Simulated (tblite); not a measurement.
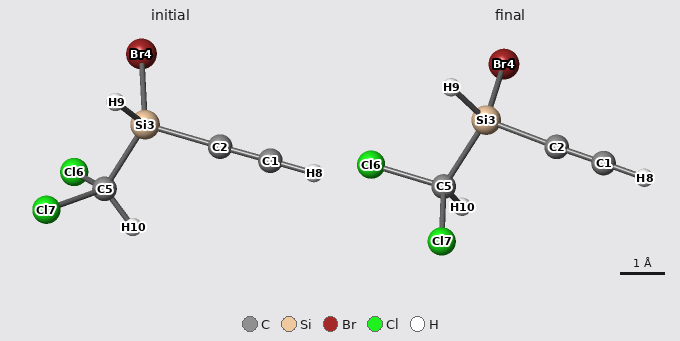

The structure of C3H3BrCl2Si before (left) and after (right) a relaxation, at one scale.

A ball-and-stick model, seen at a tilt.

Method: GFN2-xTB geometry optimisation, gas phase (tblite 0.8.0). 

**Summarise the run.**

The largest moves after the best rigid fit, 1.46 Å, are those of Cl6 and Cl7. By element the largest moves are Cl 1.46 Å, H 1.06 Å, Br 0.66 Å, C 0.35 Å, Si 0.18 Å. Near-neighbour distances that change, for instance: Br4–Cl6 3.188 → 3.877 Å, Si3–C5 1.854 → 1.919 Å, Si3–Br4 2.252 → 2.215 Å, Si3–H9 1.483 → 1.450 Å. Bond angles that change, for instance: C2–Si3–H9 111.9° → 115.6°, C2–Si3–Br4 111.3° → 108.0°, Si3–C5–Cl7 112.3° → 109.4°. Among other motions, groups turn about Si3–C5 by about 70°. The energy falls by 25.1 kJ/mol in 105 geometry steps.

The GFN2-xTB geometry optimisation behind this (10 atoms in its input) needed 0.89 s of wall time on one thread of Arm Neoverse V1, with a peak memory of 0.18 GiB. The host was shared, so the time is rough.
